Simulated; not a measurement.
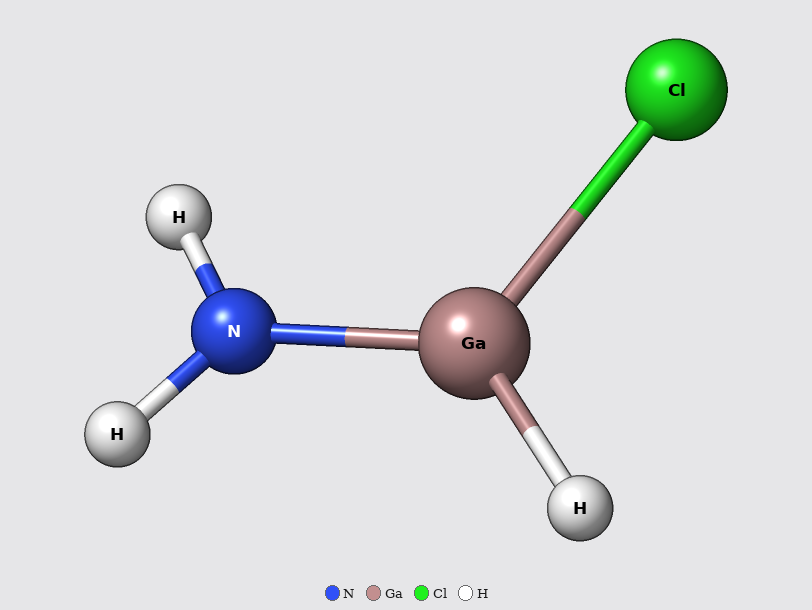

Geometry: relaxed with PBE0-D4/def2-TZVP with one coordinate held away from its value at the minimum. Level of theory: RHF-CCSD(T), frozen core with filled d shells/def2-TZVPP.

Computed properties:

The species is ClGaH₃N (`[NH2][GaH][Cl]`).
- T1 diagnostic: 0.009

Timing: the run behind this (6 atoms in its input) took 13 s on 2 threads (processor not recorded). The program was a development build.
